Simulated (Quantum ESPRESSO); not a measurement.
# Dipole at the next field: honeycomb SiGe, 1 layer

How the rows were computed: Quantum ESPRESSO 7.5, PBE, GBRV ultrasoft; sawtooth field along the normal with dipole correction, ions clamped, threshold 1e-9 Ry; cell area 13.452 Å².

| field (V/Å) | dipole (e Å a cell) |
| --- | --- |
| 0 | −0.00768 |
| 0.1 | 0.01732 |
| 0.2 | 0.04235 |

**Question.** What is the dipole at 0.4 V/Å, and what electrostatic thickness 4πα/A follows from the rows?

By hand: The slope is (0.04235 − (−0.00768))/0.2 = 0.2501 e Å²/V, so 4πα/A = 180.95 × 0.2501/13.452 = 3.36 Å. Linear response gives p = −0.00768 + 0.2501 × (0.4) = 0.09238 e Å; a parabola through the three rows gives 0.09250.

**Check.** p = 0.09252 e Å. The line misses by 0.1 % of the induced dipole and the parabola by 0.0 %. The response is linear over this range.

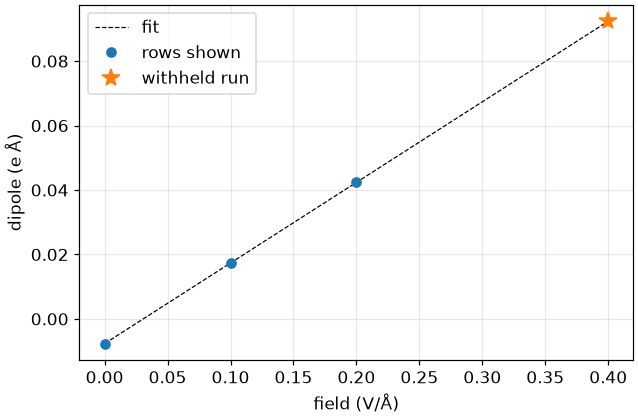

The rows shown, the fit and the withheld run.

**Limits.** Electrons alone respond; local and semilocal functionals tend to overscreen.

Measured cost of this study's runs, whether or not they are used above (Quantum ESPRESSO's pw.x, SCF, PBE, SiGe, 2 atoms, k-mesh 12×12×1, cutoff 40 Ry): 4 runs, 23 to 29 s each, on 4 MPI ranks of Arm Neoverse V2, shared host.
